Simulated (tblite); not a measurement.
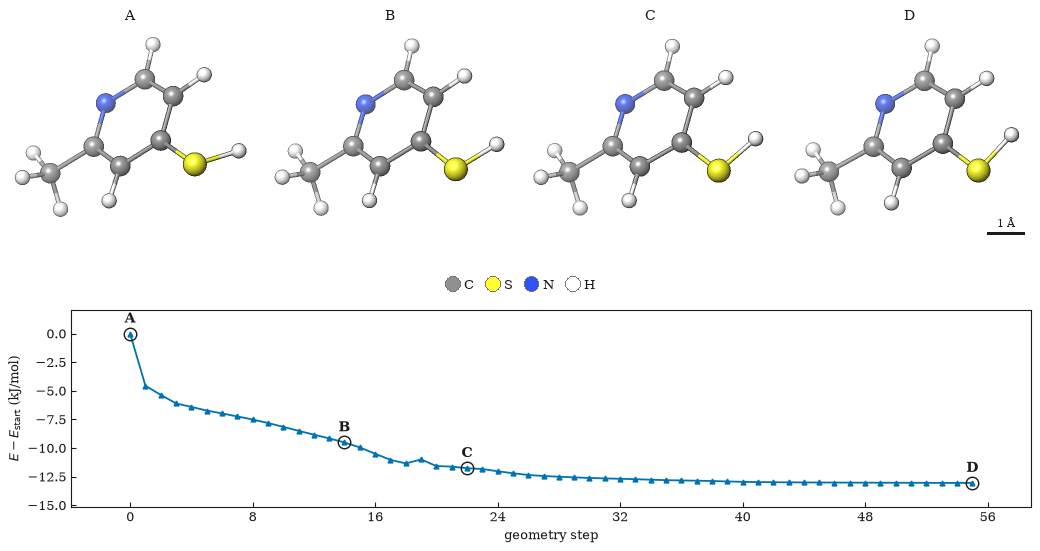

Frames of a relaxation of C$_{6}$H$_{7}$NS, marked on the history of the run. A ball-and-stick model, seen at a tilt.

Level of theory: GFN2-xTB geometry optimisation, gas phase in tblite. 

> Describe the path.

The atom that moves furthest after the best rigid fit is an H atom (0.60 Å). Largest moves by element: H 0.60 Å, S 0.26 Å, C 0.12 Å, N 0.05 Å. Some distances before and after: C–N 1.357 → 1.327 Å, C–S 1.784 → 1.765 Å, C–H 1.103 → 1.085 Å, C–C 1.406 → 1.391 Å. Bond angles that change, for instance: H–C–H 107.4° → 109.4°. Groups turn about C–S by about 40°. The energy falls by 13.0 kJ/mol in 55 geometry steps. The run took 0.52 s on 1 thread of Arm Neoverse N1, with other jobs on the host. From step 0 to 14: an H atom moves most (0.21 Å), energy −9.50 kJ/mol. From step 14 to 22: an H atom moves most (0.19 Å), energy −2.25 kJ/mol. From step 22 to 55: an H atom moves most (0.21 Å), energy −1.29 kJ/mol.

| step | E − E(0), kJ/mol |
| --- | --- |
| 0 | 0.00 |
| 1 | -4.55 |
| 2 | -5.35 |
| 3 | -6.10 |
| 4 | -6.40 |
| 5 | -6.72 |
| 6 | -6.97 |
| 7 | -7.23 |
| 8 | -7.50 |
| 9 | -7.81 |
| 10 | -8.14 |
| 12 | -8.83 |
| 15 | -9.94 |
| 17 | -11.03 |
| 19 | -10.99 |
| 22 | -11.76 |
| 24 | -12.02 |
| 27 | -12.44 |
| 29 | -12.56 |
| 31 | -12.65 |
| 34 | -12.76 |
| 36 | -12.83 |
| 38 | -12.88 |
| 41 | -12.97 |
| 43 | -12.99 |
| 46 | -13.01 |
| 48 | -13.02 |
| 50 | -13.03 |
| 53 | -13.04 |
| 55 | -13.05 |
